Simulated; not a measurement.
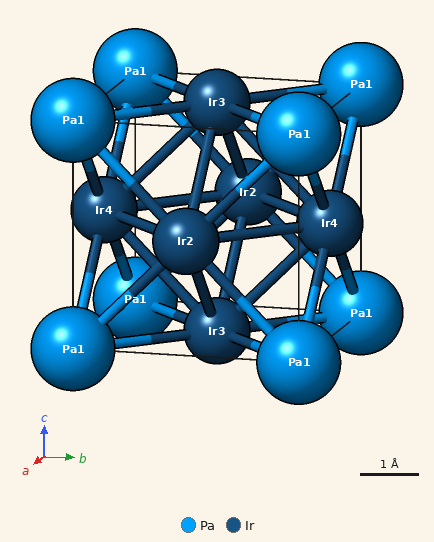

*The structure as given in the input (ball-and-stick view of the cell of the calculation, seen slightly off an axis; atoms are numbered from 1 in the order of the input).*

Near neighbours in the crystal (not all of them lie inside the picture): Pa has 12 Ir at 2.88 Å; Ir has 8 Ir at 2.88 Å and 4 Pa at 2.88 Å.

Single-point calculation, with input and output: PaIr3 (part 1 of 2)

- system: PaIr3 (Pm-3m, 4 atoms in the cell)
- method: DFT r2SCAN+U, scalar-relativistic, plane waves, PAW, Ueff = 1 eV on Pa f, spin-polarised

It belongs to a series of runs on one base structure; here: volume 16.824 Å³/atom. Figures and captions count atoms from 1; the log counts them from 0 in places.

**The input**
```yaml
crystal:
  lattice:
    - [4.0675473392, 0.0, 0.0]
    - [0.0, 4.0675473392, 0.0]
    - [0.0, 0.0, 4.0675473392]
  atoms:
    - { symbol: Pa, position: [0.0, 0.0, 0.0], spin: 0.05 }
    - { symbol: Ir, position: [0.0, 0.5, 0.5] }
    - { symbol: Ir, position: [0.5, 0.5, 0.0] }
    - { symbol: Ir, position: [0.5, 0.0, 0.5] }
basis:
  ecutwfc: 500
  ecutrho_ratio: 4
kpoints:
  mp_grid: { grid: [8, 8, 8] }
hamiltonian:
  xc: r2scan
  hubbard:
    sites:
      - { species: Pa, l: f, u_eff: 1.0, starting_ns: start.occupation_matrices }
    ns_hold: { iters: 6 }
scf:
  occupations: { method: gaussian, width: 0.05 }
  lower_state_search: "off"
output:
  forces: true
  stress: true
  eigenvalues: true
  populations: true
  hubbard: { sites: [{ species: Pa, l: f }] }
magnetization:
  spin_polarized: true
```

Hardware: 4 threads of AMD EPYC (Zen 5), 16 GiB of memory available, shared host.

Launched with:
```bash
dft run input.yaml --threads 4 --pin off --max-ram 6144MiB --backend cpu --events-out ev --progress --plain --runs-dir out
```

**Output**
```
Pa: projections on atomic orbitals take those of the free atom [Xe 4f14 5d10] 5f2 6s2 6p6 6d1 7s2, of charge +0.00 (hamiltonian.pseudopotentials.projection_atoms); the dataset's partial waves leave at most 6.5e-5 of an orbital's norm unspanned inside its sphere
Ir: projections on atomic orbitals take those of the free atom [Kr 4d10 4f14] 5s2 5p6 5d7 6s2, of charge +0.00 (hamiltonian.pseudopotentials.projection_atoms); the dataset's partial waves leave at most 8.4e-5 of an orbital's norm unspanned inside its sphere
hamiltonian.hubbard.sites[].starting_ns: atoms 0 take their starting occupation matrices from start.occupation_matrices, whose run converged (SHA-256 )
band count auto-derived: 42, from the close of a first SCF at 39 (N_el = 64.0; filled up to band 32; 39 by the electrons, moments and atoms)
Engine: dft, x86_64-unknown-linux-gnu
Pseudopotentials: kind: paw
Pseudopotential: Pa, paw, valence charge 13, recommended cutoff 500 eV (meta_gga), Pa.paw
Pseudopotential: Ir, paw, valence charge 17, recommended cutoff 500 eV (meta_gga), Ir.paw
Functional definition: r2SCAN
  parameter k0 = 0.174
  parameter k1 = 0.065
  parameter a1 = 4.9479
  exchange = r2scan_x(k0 = k0, k1 = k1, a1 = a1)
  correlation = r2scan_c
Crystal: 4 atoms, lattice volume = 67.297 Å³
Basis set: ecut = 500 eV, 1743 PW (Γ), exchange–correlation on 120×120×120 points (64 copies of the dense FFT grid, shifted against one another)
Bands: 39, of which v1, the nominal top of the filled ones, is band 32 counted from 1 (31 counted from 0)
Symmetry: 48 space group operations
Space group: Pm-3m (ITA 221), of the structure as read, at distance tolerance 4.1e-5 Å
Magnetic group: BNS 221.92 (UNI 1594), of the structure as read, at distance tolerance 4.1e-5 Å
k-points: 35 of 512
Non-local potential: Pa, projectors of the file, l = 0: 3, l = 1: 2, l = 2: 2, l = 3: 3
Non-local potential: Ir, projectors of the file, l = 0: 3, l = 1: 2, l = 2: 2, l = 3: 1
PAW form: soft (Blöchl's): semilocal exchange-correlation on the pseudo side does not see the compensation charge
PAW frozen core: Pa, regenerated for the run's functional (the file was generated under x = pbe(κ = 0.804, μ = 0.2195149727645171), c = pbe(β = 0.06672455060314922))
PAW frozen core: Ir, regenerated for the run's functional (the file was generated under x = pbe(κ = 0.804, μ = 0.2195149727645171), c = pbe(β = 0.06672455060314922))
PAW one-centre angular grid: Pa, 2702 points (default); XC on 160 Gauss nodes
PAW one-centre angular grid: Ir, 590 points (default); XC on 160 Gauss nodes
Initial density: superposition of atomic densities (chi_scale 0.1, normalization cell, long waves kept (reshape's long-wave potential 0.00 eV rms))
Starting moments: Σ|m| = 0.05 μB on 1 of 4 sites
Initial wavefunctions: pseudopotential atomic-orbital guess
Functional: x = r2scan, c = r2scan; τ floored in thin density (d = 2e-4 eV/Å³)
SCF iter   1: F=—  HF=-49507.263539 eV  |F-HF|=—  |Δ(HF+E_count)|=         —  Δρ=3.64e-2 (↑3.64e-2 ↓3.61e-2)  dr2=3.51e0  dr2_τ=4.07e-2  dr2_m=2.93e-4  M=0.003 μB ∫|m|=0.015 μB  β_m=0.30  ethr=3.10e-3  ⟨swp⟩=4.8  Hψ=8966  notcnv=0
preconditioner: auto → Resta (q_TF=auto, 2.706 Å⁻¹)  ε∞=13.1  [insulator: Δε(μ)=0.053 eV  Ē_g=8.022 eV  σ=0.050 eV  W_gap=0.51  n_scr=26 (ndim 8)  ℏωp=27.9 eV  f_vac=0.000  D(μ)=2.02/eV (n_scr^D=18)  ε∞_Penn≈13.1]
spin=Collinear: Resta preconditioning applied to the charge; magnetization (m = ρ↑ − ρ↓) channel mixes plain (no charge-response kernel on spin).
SCF iter   2: F=—  HF=-49506.781341 eV  |F-HF|=—  |Δ(HF+E_count)|=   4.82e-1  Δρ=2.37e-2 (↑2.37e-2 ↓2.34e-2)  dr2=1.19e0  dr2_τ=1.66e-2  dr2_m=1.62e-4  M=0.003 μB ∫|m|=0.012 μB  β_m=0.30  ethr=3.10e-3  ⟨swp⟩=2.6  Hψ=4784  notcnv=0  defer=124  κ⁻¹=1.0e0(r=1)
preconditioner: auto → Kerker (q_TF=auto, 2.706 Å⁻¹)  [metal: Δε(μ)=0.040 eV  Ē_g=7.989 eV  σ=0.050 eV  W_gap=0.43  n_scr=26 (ndim 8)  ℏωp=27.9 eV  f_vac=0.000  D(μ)=2.28/eV (n_scr^D=18)]
spin=Collinear: Kerker preconditioning applied to the charge; magnetization (m = ρ↑ − ρ↓) channel mixes plain (no charge-response kernel on spin).
SCF iter   3: F=—  HF=-49506.598106 eV  |F-HF|=—  |Δ(HF+E_count)|=   1.83e-1  Δρ=1.25e-2 (↑1.25e-2 ↓1.23e-2)  dr2=3.32e-1  dr2_τ=6.62e-3  dr2_m=8.50e-5  M=0.003 μB ∫|m|=0.011 μB  β_m=0.30  ethr=1.87e-3  ⟨swp⟩=2.9  Hψ=4252  notcnv=0  defer=124  κ⁻¹=8.3e-2(r=2)
SCF iter   4: F=—  HF=-49506.532539 eV  |F-HF|=—  |Δ(HF+E_count)|=   6.56e-2  Δρ=3.29e-3 (↑3.18e-3 ↓3.29e-3)  dr2=2.73e-2  dr2_τ=2.31e-3  dr2_m=4.38e-5  M=0.003 μB ∫|m|=0.010 μB  β_m=0.30  ethr=5.19e-4  ⟨swp⟩=3.4  Hψ=4798  notcnv=0  defer=126  κ⁻¹=8.7e-4(r=3)
SCF iter   5: F=—  HF=-49506.552194 eV  |F-HF|=—  |Δ(HF+E_count)|=   1.97e-2  Δρ=2.65e-3 (↑2.62e-3 ↓2.65e-3)  dr2=2.81e-2  dr2_τ=3.76e-4  dr2_m=2.64e-5  M=0.002 μB ∫|m|=0.008 μB  β_m=0.30  ethr=4.26e-5  ⟨swp⟩=2.0  Hψ=4882  notcnv=0  defer=128  κ⁻¹=3.4e-4(r=4)
SCF iter   6: F=—  HF=-49506.547353 eV  |F-HF|=—  |Δ(HF+E_count)|=   4.84e-3  Δρ=9.63e-4 (↑9.63e-4 ↓8.70e-4)  dr2=2.08e-3  dr2_τ=2.26e-4  dr2_m=1.55e-5  M=0.002 μB ∫|m|=0.007 μB  β_m=0.30  ethr=4.26e-5  ⟨swp⟩=2.3  Hψ=4555  notcnv=0  defer=126  κ⁻¹=2.6e-5(r=5)
SCF iter   7: F=—  HF=-49506.549676 eV  |F-HF|=—  |Δ(HF+E_count)|=   2.32e-3  Δρ=5.22e-4 (↑5.06e-4 ↓5.22e-4)  dr2=7.08e-4  dr2_τ=5.34e-5  dr2_m=9.12e-6  M=0.001 μB ∫|m|=0.006 μB  β_m=0.36  ethr=3.25e-6  ⟨swp⟩=2.1  Hψ=4489  notcnv=0  defer=123
Mixer restart at iter 7: flushing history
spin-set hold released at iteration 7 (site moments contracting): the magnetisation degrees of freedom join the quasi-Newton model from the next iteration; the mixer history was flushed
SCF iter   8: F=-49506.550328 eV  HF=-49506.549957 eV  |F-HF|=3.71e-4  |Δ(HF+E_count)|=         —  Δρ=3.96e-4 (↑3.96e-4 ↓3.57e-4)  dr2=3.25e-4  dr2_τ=3.68e-6  dr2_m=4.78e-6  M=0.001 μB ∫|m|=0.005 μB  β_m=0.37  ethr=1.11e-6  ⟨swp⟩=1.8  Hψ=3095  notcnv=0  defer=123
SCF iter   9: F=-49506.550364 eV  HF=-49506.550161 eV  |F-HF|=2.03e-4  |Δ(HF+E_count)|=   2.04e-4  Δρ=3.26e-4 (↑3.26e-4 ↓2.88e-4)  dr2=2.37e-4  dr2_τ=1.74e-6  dr2_m=2.51e-6  M=0.001 μB ∫|m|=0.004 μB  β_m=0.83  ethr=5.07e-7  ⟨swp⟩=1.0  Hψ=2890  notcnv=0  defer=123  κ⁻¹=1.0e0(r=1)
SCF iter  10: F=-49506.550407 eV  HF=-49506.550390 eV  |F-HF|=1.76e-5  |Δ(HF+E_count)|=   2.28e-4  Δρ=1.51e-4 (↑1.51e-4 ↓1.45e-4)  dr2=7.07e-5  dr2_τ=8.83e-7  dr2_m=9.88e-8  M=0.000 μB ∫|m|=0.002 μB  β_m=0.34  ethr=3.70e-7  ⟨swp⟩=2.0  Hψ=4232  notcnv=0  defer=123  κ⁻¹=1.0e-1(r=2)
SCF iter  11: F=-49506.550428 eV  HF=-49506.550403 eV  |F-HF|=2.57e-5  |Δ(HF+E_count)|=   1.31e-5  Δρ=8.59e-5 (↑8.59e-5 ↓7.02e-5)  dr2=1.79e-5  dr2_τ=1.35e-7  dr2_m=3.65e-7  M=-0.000 μB ∫|m|=0.000 μB  β_m=0.30  ethr=1.10e-7  ⟨swp⟩=2.0  Hψ=4027  notcnv=0  defer=123  κ⁻¹=1.2e-3(r=3)
SCF iter  12: F=-49506.550437 eV  HF=-49506.550436 eV  |F-HF|=1.68e-6  |Δ(HF+E_count)|=   3.31e-5  Δρ=4.00e-5 (↑4.00e-5 ↓3.70e-5)  dr2=5.74e-6  dr2_τ=2.95e-8  dr2_m=1.64e-8  M=0.000 μB ∫|m|=0.000 μB  β_m=0.39  ethr=2.79e-8  ⟨swp⟩=2.0  Hψ=3969  notcnv=0  defer=123  κ⁻¹=7.6e-4(r=4)
SCF iter  13: F=-49506.550438 eV  HF=-49506.550438 eV  |F-HF|=8.23e-7  |Δ(HF+E_count)|=   1.87e-6  Δρ=2.55e-5 (↑2.55e-5 ↓2.43e-5)  dr2=9.45e-7  dr2_τ=4.01e-8  dr2_m=5.21e-8  M=0.000 μB ∫|m|=0.000 μB  β_m=0.30  ethr=8.97e-9  ⟨swp⟩=2.0  Hψ=3979  notcnv=0  defer=123  κ⁻¹=7.3e-4(r=5)
SCF iter  14: F=-49506.550440 eV  HF=-49506.550440 eV  |F-HF|=6.96e-8  |Δ(HF+E_count)|=   1.87e-6  Δρ=3.51e-6 (↑3.51e-6 ↓3.47e-6)  dr2=2.22e-8  dr2_τ=2.02e-9  dr2_m=1.06e-9  M=0.000 μB ∫|m|=0.000 μB  ethr=1.56e-10  ⟨swp⟩=8.1  Hψ=12080  notcnv=0
SCF 1, on 39 bands, converged in 14 iterations: F = -49506.550440 eV; the run's SCF on all bands comes behind
  greatest PAW one-centre occupation: 1.001 electrons in one spin orbital (limit 2), on the Ir atom at site 2 (counted from 0), in its partial waves of l = 1
The result of the SCF on 39 bands, without a stress, told ahead of the SCF on all bands, whose result is the run's:
SCF converged after 14 iterations
Magnetization: 0.0000 μB (32.0000 up, 32.0000 down)
Absolute magnetization: 0.0001 μB (∫|ρ↑−ρ↓|, with the PAW one-centre terms)
Spin contamination: 0.0000 ħ² per cell (⟨S²⟩ above its minimum at these occupations)
Per-site moments (μB) at R_I (Å): [(4.761831629707683e-6, 1.1864285013675675), (-5.7823512337233495e-6, 1.1864285013675675), (-5.78235123373765e-6, 1.1864285013675675), (-5.782351233567264e-6, 1.1864285013675675)]
Free energy (F): -49506.550440 eV
Harris-Foulkes:  -49506.550440 eV  (|F-HF|=6.96e-8)
Internal energy: -49506.548291 eV  (E = F + TS)
E sigma→0 (E₀):  -49506.549365 eV
Entropy (-TS):   -0.002149 eV (-0.537 meV/atom)
Fermi energy:    23.161012 eV
--- Per-component energies (eV) ---
  E_band       = -299.130003
  E_kinetic    = 2124.593068
  E_local      = -4026.371126  (includes V_loc(G=0)·N_el)
  E_nonlocal   = 403.474781
  E_hartree    = 1570.685621
  E_xc         = -990.908602
  E_vxc        = -1201.897383  (∫ρ·V_xc dr)
  E_hubbard    = 0.733735  (on-site DFT+U / exact-exchange correction)
  E_vhub       = 0.629605  (the Hubbard potential's part of the band-sum identity)
  E_paw        = -40229.833301  (= ΣΔE_a)
  E_vpaw       = -813.924251  (= ΣTr[D̂ρ^β])
  E_aug_tail   = -0.000064  (compensation charges beyond the density's cutoff)
  E_vtau       = 72.999334  (kinetic-family band-sum trace: ∫τ·v_τ [+ j·A + Jᵃ·Aᵃ] dr)
  E_ewald      = -8358.168668
  E_core_change = -0.753735  (= ΣΔE_core)
  E_smearing   = -0.002149  (= −TS)
  E_closure    = 0.000000  (closes the sum)
  Σ components = -49506.550440   (vs F -49506.550440, Δ=0.00e0)
--- Specified on-site occupations, and those of the state reported ---
  electrons in the specified blocks: 1.6623 specified, 1.6756 found
  site 0 (l=f) ↓: largest change of an orbital's occupation 0.0011; electrons 0.8312 specified, 0.8378 found; spectral distance 0.0025
  site 0 (l=f) ↑: largest change of an orbital's occupation 0.0011; electrons 0.8312 specified, 0.8378 found; spectral distance 0.0025
--- Forces (eV/Å), atoms counted from 1 ---
  atom   1  Pa    -0.00000000    -0.00000000    -0.00000000
  atom   2  Ir     0.00000000     0.00000000     0.00000000
  atom   3  Ir     0.00000000     0.00000000    -0.00000000
  atom   4  Ir     0.00000000    -0.00000000    -0.00000000
  max |Σ_I F_I| component: 2.01e-28 eV/Å
--- Band table (eV; the first three rows and the last of 70) ---
  k-point 0 ↑: bands = ["-70.9595", "-70.9256", "-70.9256", "-27.3891", "-27.3891", "-27.3891", "-27.2046", "-27.2046", "-27.2046", "-27.0664", "-27.0664", "-27.0664", "-19.7806", "4.1380", "4.1380", "4.1380", "14.1490", "16.2815", "16.2815", "17.1864", "17.1864", "17.1864", "17.3128", "20.4067", "20.4067", "20.4067", "22.5304", "22.5304", "23.7457", "24.2969", "24.2969", "24.2969", "24.3292", "24.3292", "24.3292", "24.4214", "24.4214", "24.4214", "24.8044"]
  k-point 1 ↑: bands = ["-70.9583", "-70.9267", "-70.9253", "-27.3822", "-27.3822", "-27.3790", "-27.2067", "-27.2067", "-27.2053", "-27.0798", "-27.0714", "-27.0714", "-19.7737", "4.0175", "4.1195", "4.1195", "14.4363", "16.4585", "16.5036", "17.2697", "17.3696", "17.3696", "17.4654", "20.2295", "20.4993", "20.4993", "22.3406", "22.4209", "23.3855", "23.3855", "23.4173", "23.9657", "24.3603", "24.3603", "24.4222", "24.5732", "24.9028", "24.9075", "24.9075"]
  k-point 2 ↑: bands = ["-70.9551", "-70.9298", "-70.9245", "-27.3637", "-27.3637", "-27.3501", "-27.2135", "-27.2135", "-27.2072", "-27.1166", "-27.0838", "-27.0838", "-19.7571", "3.7446", "4.0756", "4.0756", "15.1941", "16.9610", "17.0378", "17.5108", "17.8961", "17.8961", "17.9061", "19.7810", "20.7441", "20.7441", "21.8560", "21.9445", "22.1789", "22.1789", "22.8560", "22.9800", "24.4241", "24.4754", "24.4754", "24.9532", "25.1223", "25.1389", "25.1389"]
```

Time and hardware: the r2SCAN+U single point behind this (4 atoms in its input) took 4.7 s (wall time) on 4 threads of AMD EPYC 9R45 (Zen 5). The machine was shared with other jobs. The program was a development build.
